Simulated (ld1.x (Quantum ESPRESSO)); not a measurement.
**An RRKJ potential for copper, from input to tests**

Aim: build the potential from the settings below, then test how well it stands in for the atom: other configurations, scattering, ghost states and the plane-wave cutoff that it needs.

The numbers are computed with ld1.x (Quantum ESPRESSO) 7.5 (BP86, scalar-relativistic, spin-unpolarised reference atom).

1 further run of the same task is left out (it didn't finish).

### 1 Starting point

The settings as typed:

```
element                 : copper (Cu, Z = 29)
type                    : norm-conserving RRKJ (Kleinman–Bylander form)
frozen core             : [Ne]
valence charge          : 19
reference configuration : 3s2 3p6 3d9 4s0 4p0 (charge +2)
partial waves           : 3s (bound): rc 0.65 bohr; 3p (bound): rc 1.00 bohr; 3d (bound): rc 1.45 bohr
local potential         : all-electron potential smoothed inside 0.94 bohr (lloc = -2)
core correction         : Bessel-smoothed model core, default radius (core density twice the valence density)
```

An earlier all-electron run gives the scale for the radii.

All-electron outer shells of the reference configuration (BP86, scalar-relativistic, ld1.x):

```csv
shell,level (eV),outermost node (bohr),outermost maximum (bohr)
2p,-943.04,–,0.16
3s,-140.33,0.29,0.61
3p,-97.67,0.26,0.62
3d,-29.71,–,0.60
4s,-22.19,0.87,1.93
4p,-15.06,0.94,2.33
4f,-3.76,–,6.57
```

### 2 The generation run

The input, Cu.in:

```
 &input
   title='Cu', zed=29., rel=1, dft='BP', iswitch=3,
   config='[Ar] 3d9 4s0 4p0',
   nld=3, rlderiv=1.60, eminld=-12.0, emaxld=5.0, deld=0.04
 /
 &inputp
   pseudotype=2, tm=.false., rho0=0.005, lloc=-2, rcloc=0.94,
   nlcc=.true., new_core_ps=.true.,
   file_pseudopw='Cu.UPF', file_wfcaegen='ae.wfc', file_wfcncgen='nc.wfc', file_beta='beta', file_chi='chi'
 /
3
3S  1  0   2.00   0.00  0.65  0.65  0.0
3P  2  1   6.00   0.00  1.00  1.00  0.0
3D  3  2   9.00   0.00  1.45  1.45  0.0
 &test
   configts(1)='3s2 3p6 3d9 4s0 4p0'
 /
```

Command:

```bash
$ ld1.x < Cu.in > Cu.out
```

Output in Cu.out (without the banner and most projector matrices):

```text
     Program LD1 v.7.5
     --------------------------- All-electron run ----------------------------

     Cu
     scalar relativistic calculation

     atomic number is 29.00
     dft =BP   lsd =0 sic =0 latt =0  beta=0.20 tr2=1.0E-14
     Exchange-correlation= BP
                           (   1   1   1   1   0   0   0)
     mesh =1199 r(mesh) = 100.25372 a.u. xmin = -7.00 dx = 0.01250
     1 Ry =  13.60569312 eV, c = 137.03599908

     n l     nl                  e(Ry)          e(Ha)          e(eV)
     1 0     1S 1( 2.00)      -652.6416      -326.3208     -8879.6415
     2 0     2S 1( 2.00)       -80.0103       -40.0052     -1088.5961
     2 1     2P 1( 6.00)       -69.3118       -34.6559      -943.0357
     3 0     3S 1( 2.00)       -10.3137        -5.1568      -140.3249
     3 1     3P 1( 6.00)        -7.1787        -3.5894       -97.6716
     3 2     3D 1( 9.00)        -2.1839        -1.0920       -29.7136
     4 0     4S 1( 0.00)        -1.6310        -0.8155       -22.1906
     4 1     4P 1( 0.00)        -1.1072        -0.5536       -15.0640

     final scf error:  3.3E-15 reached in  26 iterations

     Etot =   -3308.544356 Ry,   -1654.272178 Ha,  -45015.039189 eV

     Ekin =    3357.875245 Ry,    1678.937623 Ha,   45686.220135 eV
     Encl =   -7915.717242 Ry,   -3957.858621 Ha, -107698.819646 eV
     Eh   =    1384.077575 Ry,     692.038788 Ha,   18831.334744 eV
     Exc  =    -134.779934 Ry,     -67.389967 Ha,   -1833.774422 eV

     normalization and overlap integrals

     s(1S/1S) =  1.000000  <r> =   0.0521  <r2> =    0.0037  r(max) =   0.0341
     s(2S/2S) =  1.000000  <r> =   0.2352  <r2> =    0.0653  r(max) =   0.1960
     s(2P/2P) =  1.000000  <r> =   0.2064  <r2> =    0.0523  r(max) =   0.1585
     s(3S/3S) =  1.000000  <r> =   0.7100  <r2> =    0.5825  r(max) =   0.6112
     s(3P/3P) =  1.000000  <r> =   0.7451  <r2> =    0.6557  r(max) =   0.6189
     s(3D/3D) =  1.000000  <r> =   0.9209  <r2> =    1.1107  r(max) =   0.5961
     s(4S/4S) =  1.000000  <r> =   2.2584  <r2> =    5.8089  r(max) =   1.9304
     s(4P/4P) =  1.000000  <r> =   2.7580  <r2> =    8.7344  r(max) =   2.3285

     ------------------------ End of All-electron run ------------------------

     --------------------- Generating NC pseudopotential ---------------------

      Generating local potential from pseudized AE potential:
      Matching radius rcloc =   0.9400
      Enforcing V''(0)=0 (lloc=-2)

      Local pseudo, rcloc= 0.935 Estimated cut-off energy=    36.25 Ry

      Computing core charge for nlcc:

       r > 0.33 : true rho core
      Core charge pseudized with two Bessel functions
      Integrated core pseudo-charge :   7.52

      Wfc   3S  rcut= 0.643  Estimated cut-off energy=      109.62 Ry
      Using 4 Bessel functions for this wfc, rho(0) = 0.005
      This function has    0 nodes for 0 < r <    0.643

      Wfc   3P  rcut= 1.008  Estimated cut-off energy=      177.60 Ry
      This function has    0 nodes for 0 < r <    1.008

      Wfc   3D  rcut= 1.466  Estimated cut-off energy=      109.60 Ry
      This function has    0 nodes for 0 < r <    1.466

     ------------------- End of pseudopotential generation -------------------

     [... the all-electron block is printed once more ...]


     Computing logarithmic derivative in   1.59038

       Warning: n=2, l=0 expected 1 nodes, found 2
       Setting wfc to zero for this iteration
       (This warning will only be printed once per wavefunction)

     Computing logarithmic derivative in   1.59038
     Computing the partial wave expansion
     R is outside the sphere for l=    0 j= 0.00
     R is outside the sphere for l=    1 j= 0.00
     R is outside the sphere for l=    2 j= 0.00

     ---------------------- Testing the pseudopotential ----------------------

     Cu
     scalar relativistic calculation

     atomic number is 29.00   valence charge is 19.00
     dft =BP   lsd =0 sic =0 latt =0  beta=0.20 tr2=1.0E-14
     mesh =1199 r(mesh) = 100.25372 xmin = -7.00 dx = 0.01250

     n l     nl             e AE (Ry)        e PS (Ry)    De AE-PS (Ry)
     1 0     3S   1( 2.00)      -10.31369      -10.31371        0.00002
     2 1     3P   1( 6.00)       -7.17873       -7.17874        0.00001
     3 2     3D   1( 9.00)       -2.18391       -2.18391        0.00000
     2 0     4S   1( 0.00)       -1.63098       -1.63098        0.00000
     3 1     4P   1( 0.00)       -1.10719       -1.10606       -0.00113

     eps = 2.8E-15  iter =  4

     Etot =   -3308.544356 Ry,   -1654.272178 Ha,  -45015.039189 eV
     Etotps =  -421.140638 Ry,    -210.570319 Ha,   -5729.910279 eV

     Ekin =     191.114996 Ry,      95.557498 Ha,    2600.251989 eV
     Encl =    -770.288859 Ry,    -385.144430 Ha,  -10480.313837 eV
     Ehrt =     302.490359 Ry,     151.245179 Ha,    4115.590997 eV
     Ecxc =     -82.550352 Ry,     -41.275176 Ha,   -1123.154762 eV
     (Ecc =     -45.565842 Ry,     -22.782921 Ha,    -619.954858 eV)
     Epseu=     -61.906781 Ry,     -30.953391 Ha,    -842.284666 eV

     ---------------------- End of pseudopotential test ----------------------
```

Run time: 1.6 s. Hardware: 1 thread, shared host. (Generation and the later configuration tests together.)

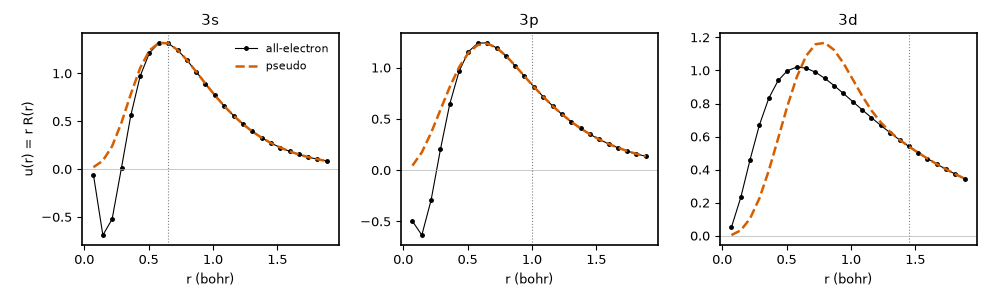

All-electron and pseudo partial waves (3s, 3p, 3d), with the matching radii dotted. The curves join 26 sampled radii, too few to resolve the innermost nodes.

[end of part 1 of 2]
